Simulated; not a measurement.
# States layer by layer in 1T-CdI₂ monolayer

The density of states of 1T-CdI₂ monolayer, projected onto the atoms of each layer (PBE-D3(BJ), 12 × 12 k-points in the plane). Symbols along the top name the layers, the dashed line is the valence edge. The brightest or darkest 1 % of values share one colour.

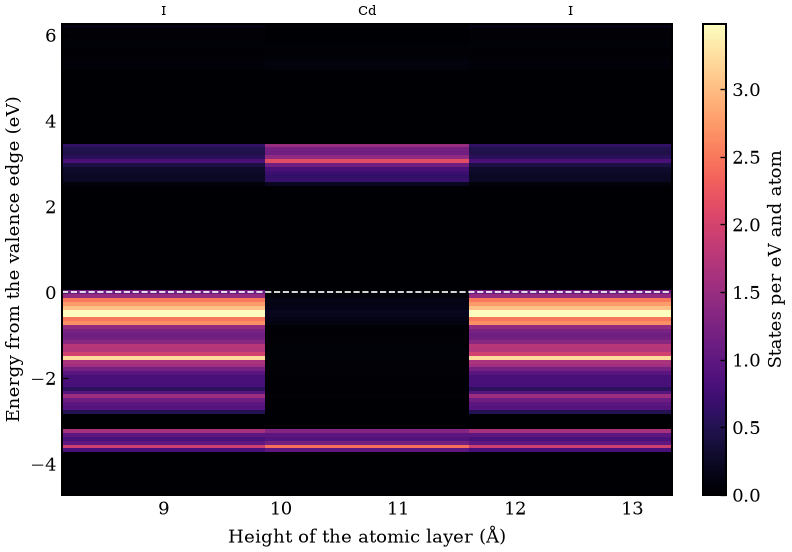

On this mesh of k-points the gap is 2.45 eV, and no layer has states in it. In the top 1 eV of the valence band the I layers at 9.0 and 12.5 Å have the most states per atom (2.33 per eV), in the lowest 1 eV of the conduction band the Cd layer at 10.7 Å (0.96). Spin–orbit coupling is left out.

Unless a measurement is named, the values are calculated.

Measured cost: 15 s on 2 threads of Intel Xeon 6975P-C (Granite Rapids), shared host (SCF, bands and DOS, PBE-D3(BJ), CdI2, 3 atoms, k-mesh 12×12×1, cutoff 420 eV).
